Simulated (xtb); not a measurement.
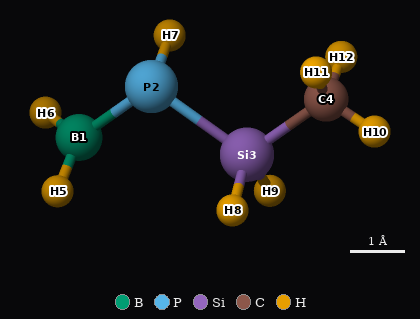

**Figure 1.** The input geometry (ball-and-stick view, seen at a tilt; atoms are numbered from 1 in the order of the input). Bond lengths as drawn: B–H 1.19 Å, B–P 1.86 Å, C–H 1.10 Å, C–Si 1.91 Å, H–P 1.39 Å, H–Si 1.46 Å and P–Si 2.20 Å.

**Run report: CH8BPSi, frequency calculation (part 1 of 2)**

System: CH8BPSi, SMILES BP[SiH2]C.
Method: GFN1-xTB (xtb 6.7.1).

The geometry was optimised with GFN1-xTB.

**The program's output**
```
* xtb version 6.7.1
   ID    Z sym.   atoms
    1    5 b      1
    2   15 p      2
    3   14 si     3
    4    6 c      4
    5    1 h      5-12

           -------------------------------------------------
          |                Calculation Setup                |
           -------------------------------------------------

          program call               : xtb coord --gfn 1 --input xcontrol --hess
          coordinate file            : coord
          omp threads                :                     1

           -------------------------------------------------
          |                 G F N 1 - x T B                 |
           -------------------------------------------------

      * Hamiltonian:
        H0-scaling (s, p, d)           1.850000    2.250000    2.000000
        zeta-weighting                 0.000000
      * Dispersion:
        s8                             2.400000
        a1                             0.630000
        a2                             5.000000
        s9                             0.000000
      * Repulsion:
        kExp                           1.500000
        rExp                           1.000000
      * Coulomb:
        alpha                          2.000000
        third order                    atomic
        anisotropic                    false
      * Halogen bond correction:
        rad-scale                      1.300000
        damping                        0.440000

          ...................................................
          :                      SETUP                      :
          :.................................................:
          :  # basis functions                  44          :
          :  # atomic orbitals                  42          :
          :  # shells                           26          :
          :  # electrons                        24          :
          :  # halogen bonds                     0          :
          :  max. iterations                   250          :
          :  Hamiltonian                  GFN1-xTB          :
          :  restarted?                      false          :
          :  GBSA solvation                  false          :
          :  PC potential                    false          :
          :  electronic temp.          300.0000000     K    :
          :  accuracy                    1.0000000          :
          :  -> integral cutoff          0.2500000E+02      :
          :  -> integral neglect         0.1000000E-07      :
          :  -> SCF convergence          0.1000000E-05 Eh   :
          :  -> wf. convergence          0.2000000E-04 e    :
          :  Broyden damping             0.4000000          :
          :  net charge                          0          :
          :  unpaired electrons                  0          :
          ...................................................

 iter      E             dE          RMSdq      gap      omega  full diag
   1    -12.3652603 -0.123653E+02  0.685E+00    3.26       0.0  T
   2    -12.3722405 -0.698019E-02  0.428E+00    4.05       1.0  T
   3    -12.1643721  0.207868E+00  0.349E+00    2.54       1.0  T
   4    -12.4098917 -0.245520E+00  0.550E-01    3.28       1.0  T
   5    -12.4142627 -0.437093E-02  0.855E-02    3.44       1.0  T
   6    -12.4143648 -0.102132E-03  0.173E-02    3.44       1.7  T
   7    -12.4143665 -0.166868E-05  0.705E-03    3.43       4.1  T
   8    -12.4143666 -0.899063E-07  0.141E-03    3.43      20.4  T
   9    -12.4143666 -0.872581E-08  0.430E-04    3.43      67.1  T
  10    -12.4143666 -0.145023E-08  0.137E-04    3.43     210.9  T
  11    -12.4143666 -0.290163E-09  0.112E-05    3.43    2583.9  T

   *** convergence criteria satisfied after 11 iterations ***

         #    Occupation            Energy/Eh            Energy/eV
      -------------------------------------------------------------
         1        2.0000           -0.7345498             -19.9881
       ...           ...                  ...                  ...
         6        2.0000           -0.5119960             -13.9321
         7        2.0000           -0.4941591             -13.4468
         8        2.0000           -0.4613820             -12.5548
         9        2.0000           -0.4521612             -12.3039
        10        2.0000           -0.4478732             -12.1873
        11        2.0000           -0.4267454             -11.6123
        12        2.0000           -0.4038668             -10.9898 (HOMO)
        13                         -0.2776536              -7.5553 (LUMO)
        14                         -0.2021240              -5.5001
        15                         -0.1788868              -4.8678
        16                         -0.1629293              -4.4335
        17                         -0.1490631              -4.0562
       ...                                ...                  ...
        42                          1.5582053              42.4009
      -------------------------------------------------------------
                  HL-Gap            0.1262132 Eh            3.4344 eV
             Fermi-level           -0.3407602 Eh           -9.2726 eV

 SCC (total)                   0 d,  0 h,  0 min,  0.008 sec
 SCC setup                      ...        0 min,  0.000 sec (  0.769%)
 Dispersion                     ...        0 min,  0.000 sec (  0.373%)
 classical contributions        ...        0 min,  0.000 sec (  0.162%)
 integral evaluation            ...        0 min,  0.002 sec ( 24.283%)
 iterations                     ...        0 min,  0.002 sec ( 27.404%)
 molecular gradient             ...        0 min,  0.004 sec ( 45.704%)
 printout                       ...        0 min,  0.000 sec (  1.093%)

         :::::::::::::::::::::::::::::::::::::::::::::::::::::
         ::                     SUMMARY                     ::
         :::::::::::::::::::::::::::::::::::::::::::::::::::::
         :: total energy             -12.281069251738 Eh    ::
         :: gradient norm              0.000043683026 Eh/a0 ::
         :: HOMO-LUMO gap              3.434435276387 eV    ::
         ::.................................................::
         :: SCC energy               -12.414366572673 Eh    ::
         :: -> electrostatic           0.003626110425 Eh    ::
         :: repulsion energy           0.137568381766 Eh    ::
         :: dispersion energy         -0.004271060831 Eh    ::
         :: halogen bond corr.         0.000000000000 Eh    ::
         :: add. restraining           0.000000000000 Eh    ::
         :: total charge              -0.000000000000 e     ::
         :::::::::::::::::::::::::::::::::::::::::::::::::::::

           -------------------------------------------------
          |                Numerical Hessian                |
           -------------------------------------------------
step length          :   0.00200
SCC accuracy         :   0.30000
Hessian scale factor :   1.00000
frozen atoms in %    :   0.00000    0
RMS gradient         :   0.00004
estimated CPU  time      0.01 min

writing file <hessian>.

 projected vibrational frequencies (cm⁻¹)
eigval :       -0.00    -0.00    -0.00    -0.00     0.00     0.00
eigval :       47.89    88.06   143.59   169.07   254.64   421.15
eigval :      504.83   540.64   582.19   620.05   684.45   695.70
eigval :      751.09   761.02   782.36   813.55   866.73   891.38
eigval :     1201.21  1329.82  1436.80  1439.91  2155.06  2175.03
eigval :     2272.59  2510.28  2548.06  2952.98  2981.52  2984.60
           -------------------------------------------------
          |                Property Printout                |
           -------------------------------------------------

    * Orbital Energies and Occupations

         #    Occupation            Energy/Eh            Energy/eV
      -------------------------------------------------------------
         1        2.0000           -0.7345497             -19.9881
         2        2.0000           -0.6307696             -17.1641
         3        2.0000           -0.5901165             -16.0579
         4        2.0000           -0.5516232             -15.0104
         5        2.0000           -0.5136367             -13.9768
         6        2.0000           -0.5119960             -13.9321
         7        2.0000           -0.4941591             -13.4468
         8        2.0000           -0.4613820             -12.5548
         9        2.0000           -0.4521611             -12.3039
        10        2.0000           -0.4478732             -12.1872
        11        2.0000           -0.4267453             -11.6123
        12        2.0000           -0.4038668             -10.9898 (HOMO)
        13                         -0.2776535              -7.5553 (LUMO)
        14                         -0.2021240              -5.5001
        15                         -0.1788868              -4.8678
        16                         -0.1629294              -4.4335
        17                         -0.1490631              -4.0562
        18                         -0.1180811              -3.2132
        19                         -0.1109698              -3.0196
        20                         -0.0862684              -2.3475
        21                         -0.0715275              -1.9464
        22                         -0.0657096              -1.7880
        23                         -0.0558466              -1.5197
       ...                                ...                  ...
        42                          1.5582052              42.4009
      -------------------------------------------------------------
                  HL-Gap            0.1262133 Eh            3.4344 eV
             Fermi-level           -0.3407601 Eh           -9.2726 eV

  Mulliken/CM5 charges         n(s)   n(p)   n(d)
     1b     0.16596 -0.07413   1.011  1.823  0.000
     2p    -0.07564 -0.13566   1.728  3.291  0.057
     3si    0.21182 -0.01469   1.261  1.866  0.662
     4c    -0.19557 -0.30432   1.013  3.182  0.000
     5h    -0.08093  0.02454   1.081  0.000  0.000
     6h    -0.08084  0.02417   1.081  0.000  0.000
     7h     0.04284  0.13366   0.957  0.000  0.000
     8h    -0.07065  0.01727   1.071  0.000  0.000
     9h    -0.07131  0.01559   1.071  0.000  0.000
    10h     0.05333  0.10623   0.947  0.000  0.000
    11h     0.05088  0.10409   0.949  0.000  0.000
    12h     0.05011  0.10323   0.950  0.000  0.000

Wiberg/Mayer (AO) data.
largest (>0.10) Wiberg bond orders for each atom

 ---------------------------------------------------------------------------
     #   Z sym  total        # sym  WBO       # sym  WBO       # sym  WBO
 ---------------------------------------------------------------------------
     1   5 b    3.316 --     2 p    1.198     5 h    0.962     6 h    0.960
                             3 si   0.157
     2  15 p    3.358 --     1 b    1.198     3 si   1.145     7 h    0.907
     3  14 si   4.445 --     2 p    1.145     4 c    1.066     8 h    0.927
                             9 h    0.922     1 b    0.157
     4   6 c    3.949 --     3 si   1.066    10 h    0.939    11 h    0.939
                            12 h    0.938
     5   1 h    0.997 --     1 b    0.962
     6   1 h    0.998 --     1 b    0.960
     7   1 h    1.002 --     2 p    0.907
     8   1 h    0.990 --     3 si   0.927
     9   1 h    0.991 --     3 si   0.922
    10   1 h    0.995 --     4 c    0.939
    11   1 h    0.999 --     4 c    0.939
    12   1 h    0.999 --     4 c    0.938
 ---------------------------------------------------------------------------
```

The xtb run behind this (12 atoms in its input) needed 0.53 s (wall time) on one thread of Intel Xeon 6975P-C (Granite Rapids). The command was `xtb coord --gfn 1 --input xcontrol --hess | tee xtb.out`. The host was shared with other jobs.
